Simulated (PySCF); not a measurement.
**C5H6O5: excited-state calculation**

System: C5H6O5.
Method: TDDFT PBE0/cc-pVDZ, vertical, gas phase, core orbitals frozen in the response (PySCF 2.14.0).

The geometry comes from this level: GFN2-xTB. It belongs to a series of runs on one base structure; here: PBE0/cc-pVDZ; 6 states.

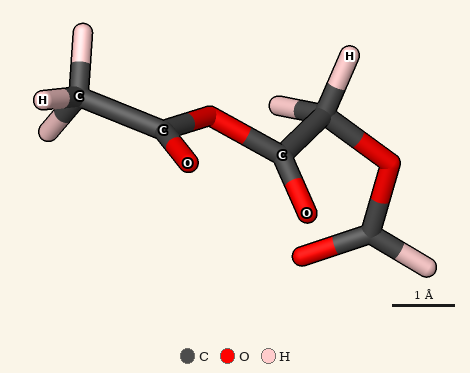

The input geometry (stick view, seen at a tilt).

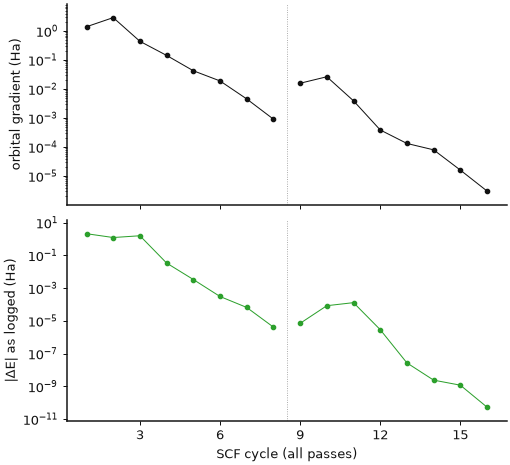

Convergence of the self-consistent field: orbital gradient and size of the energy change against the SCF cycle. The dotted line marks the change from a coarse to the final integration grid. The first 8 cycles use a coarse grid, the final grid takes over at cycle 9, and the field converges after 16 cycles in all.

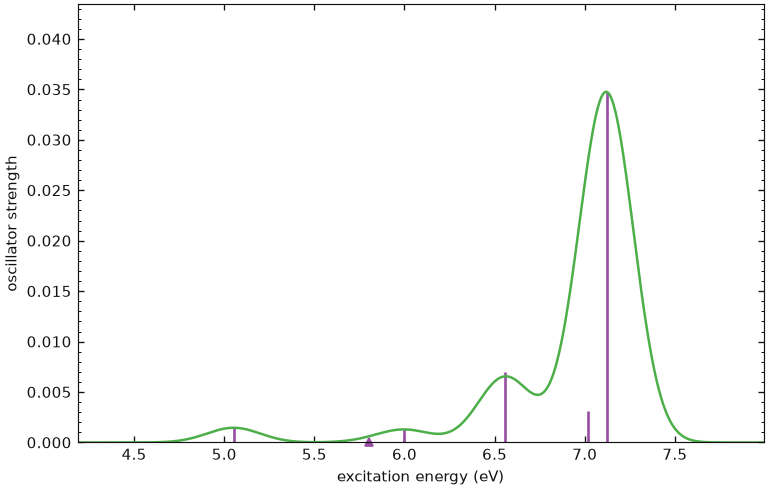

Computed excitations as sticks (degenerate states added up, dark ones marked on the axis), with a Gaussian envelope of 0.35 eV full width at half maximum, scaled to the tallest. Of the 6 states the lowest lies at 5.05 eV (f = 0.002); the strongest line is at 7.13 eV, or 174 nm (f = 0.035).

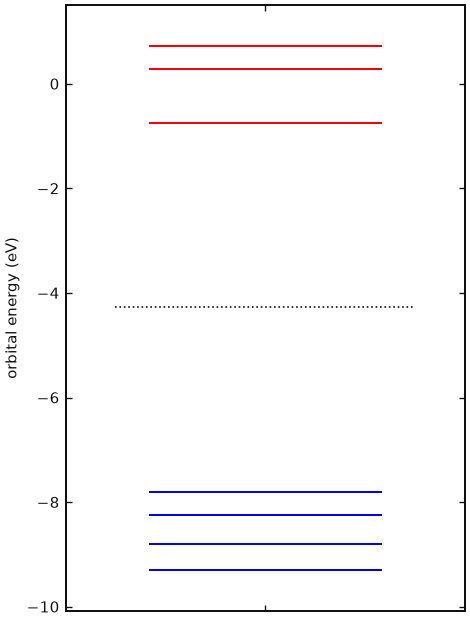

Orbital energies near the frontier; the dotted line parts filled from empty levels, and levels within 0.02 eV of each other stand side by side. Highest filled −7.81 eV, lowest empty −0.74 eV, 7.07 eV apart.

The input and output of the run follow.

## The input
```
{"job": {"kind": "uv", "xc": "PBE0", "basis": "cc-pVDZ", "nstates": 6, "ntriplets": 5, "tda": false}, "charge": 0, "multiplicity": 1}
C     -3.048009     0.450997     0.261050
C     -1.993817    -0.339184    -0.447530
O     -2.121789    -1.015240    -1.413500
O     -0.790714    -0.197216     0.241299
C      0.410077    -0.521886    -0.310019
O      0.616406    -0.772082    -1.451041
C      1.476117    -0.476051     0.783815
O      2.769750    -0.551214     0.211908
C      3.151286     0.516481    -0.481820
O      2.539756     1.535323    -0.591891
H     -3.053923     0.190500     1.316559
H     -4.017210     0.252106    -0.185576
H     -2.811790     1.509919     0.176510
H      1.369447    -1.342360     1.439326
H      1.354609     0.449583     1.357607
H      4.142208     0.319269    -0.918109
```

The first line tells a small driver script what to run in PySCF; the rest is the geometry in Å.

Launch command:
```bash
OMP_NUM_THREADS=1 python <driver script> task.json out
```

## Log
```
coarse grid: 14584 points
cycle   1  E = -569.2972802508  dE =  2.141e+00  |g| = 1.410e+00  |ddm| = 7.644e+00
cycle   2  E = -568.0459618050  dE =  1.251e+00  |g| = 2.909e+00  |ddm| = 4.818e+00
cycle   3  E = -569.6512753053  dE = -1.605e+00  |g| = 4.432e-01  |ddm| = 3.375e+00
cycle   4  E = -569.6857981542  dE = -3.452e-02  |g| = 1.447e-01  |ddm| = 6.125e-01
cycle   5  E = -569.6892110964  dE = -3.413e-03  |g| = 4.286e-02  |ddm| = 1.793e-01
cycle   6  E = -569.6895242110  dE = -3.131e-04  |g| = 1.911e-02  |ddm| = 6.585e-02
cycle   7  E = -569.6895913342  dE = -6.712e-05  |g| = 4.580e-03  |ddm| = 2.359e-02
cycle   8  E = -569.6895955610  dE = -4.227e-06  |g| = 9.206e-04  |ddm| = 6.498e-03
final grid: 144312 points
cycle   9  E = -569.6965701065  dE = -7.175e-06  |g| = 1.591e-02  |ddm| = 6.050e-02
cycle  10  E = -569.6964842333  dE =  8.587e-05  |g| = 2.661e-02  |ddm| = 4.976e-02
cycle  11  E = -569.6966160671  dE = -1.318e-04  |g| = 3.946e-03  |ddm| = 3.178e-02
cycle  12  E = -569.6966190218  dE = -2.955e-06  |g| = 3.907e-04  |ddm| = 4.403e-03
cycle  13  E = -569.6966190493  dE = -2.753e-08  |g| = 1.338e-04  |ddm| = 6.959e-04
cycle  14  E = -569.6966190518  dE = -2.441e-09  |g| = 8.065e-05  |ddm| = 2.216e-04
cycle  15  E = -569.6966190530  dE = -1.201e-09  |g| = 1.619e-05  |ddm| = 9.966e-05
cycle  16  E = -569.6966190530  dE = -5.480e-11  |g| = 3.070e-06  |ddm| = 2.412e-05
converged SCF energy = -569.6966190530

Static polarisability (au): isotropic 63.598, principal 52.303 58.312 80.180

Singlet excitations
state   eV       nm        f      main configurations
  1   5.0518    245.4   0.00156   H->L 0.93
  2   5.8027    213.7   0.00010   H-2->L 0.65, H->L+2 0.26
  3   5.9999    206.6   0.00134   H-1->L+1 0.94
  4   6.5584    189.0   0.00696   H-1->L 0.91
  5   7.0154    176.7   0.00310   H->L+2 0.56, H-2->L 0.24, H->L+1 0.16
  6   7.1260    174.0   0.03476   H->L+1 0.76, H->L+2 0.13

Triplet excitations (Tamm-Dancoff, eV): 4.5374 5.1992 5.3761 5.9350 6.0897
```

## Results in brief

- outcome: converged
- total energy: −569.696619 hartree
- HOMO: −7.81 eV
- LUMO: −0.74 eV
- dipole moment: 3.99 D
- mean polarisability: 63.60 a.u.
- lowest singlet excitation: 5.05 eV
- hardware: 1 CPU thread, shared host
- wall time: 33 s
- peak memory: 0.81 GiB

## Notes

Settings chosen away from the usual ones: PBE0/cc-pVDZ; 6 states.

Hardware used: one thread of Arm Neoverse V2. The machine was shared with other jobs.
